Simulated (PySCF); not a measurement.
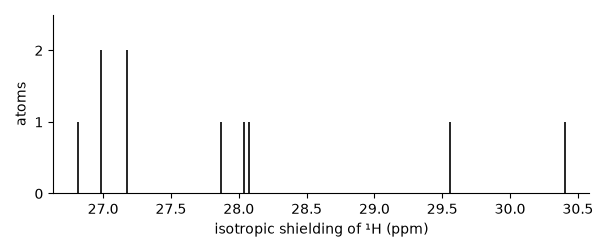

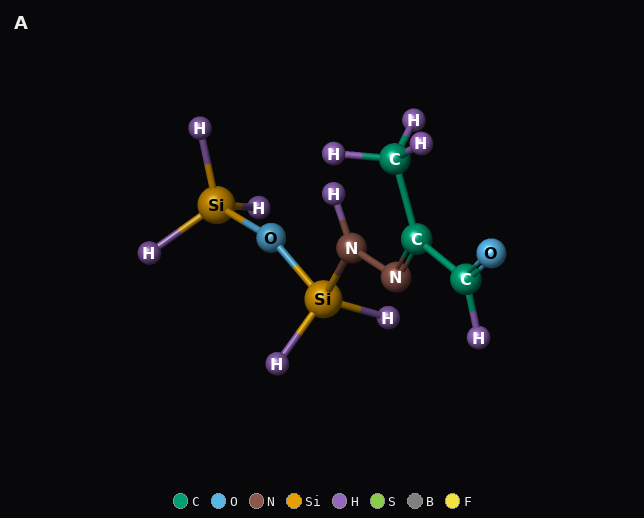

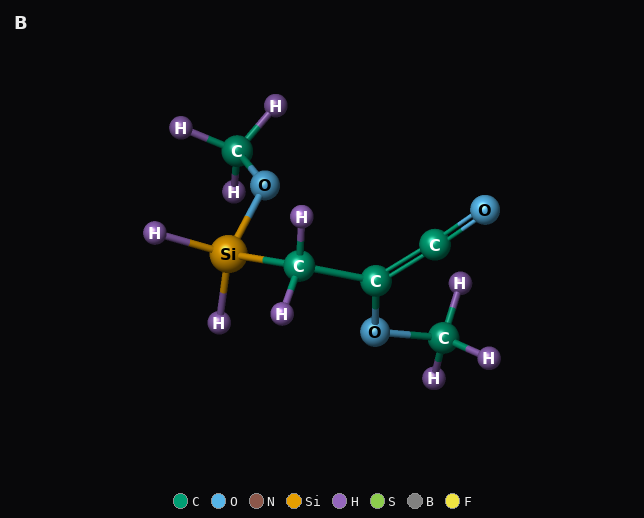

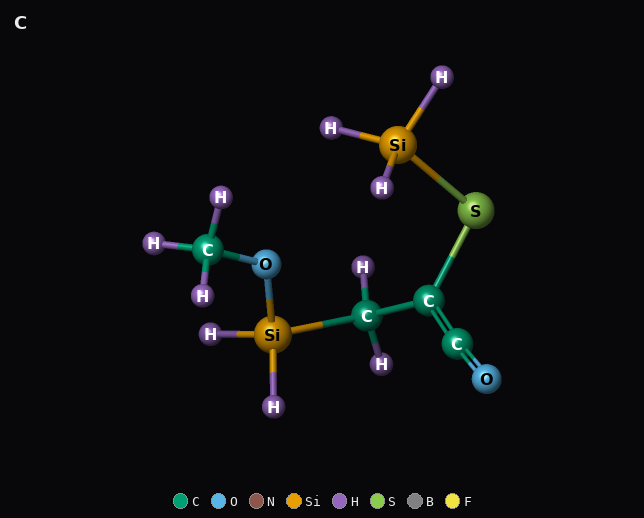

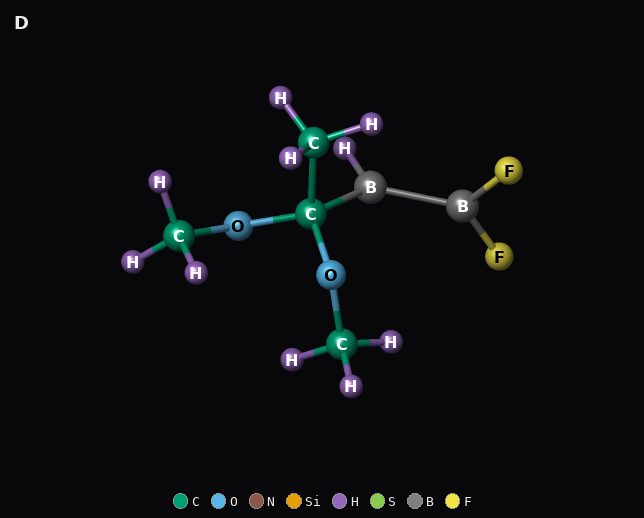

The sticks are computed shieldings of one of the molecules, for one fixed geometry (GFN2-xTB) with near-equal lines merged to their mean. Low shielding means a high chemical shift. Method: GIAO PBE0/pcSseg-1 NMR shielding, non-relativistic, gas phase (PySCF 2.14.0).

> Which molecule gives this pattern?

C, `CO[SiH2]CC(=C=O)S[SiH3]`. Its 10 H atoms give lines at 26.81, 26.98 (2 atoms), 27.18 (2 atoms), 27.87, 28.04, 28.08, 29.56, 30.41 ppm.

The geometry is semi-empirical. Around B, Si such bond lengths and angles can be off by a tenth of an ångström or more and by several degrees, and values that hang on the shape move with them.

Cost: 4 timed runs behind this (PBE0/pcSseg-1 NMR shielding; inputs of 19 to 20 atoms) took 83 s to 1.7 min of wall time each, on one thread of Arm Neoverse N1. The hosts were shared, so the times are rough.
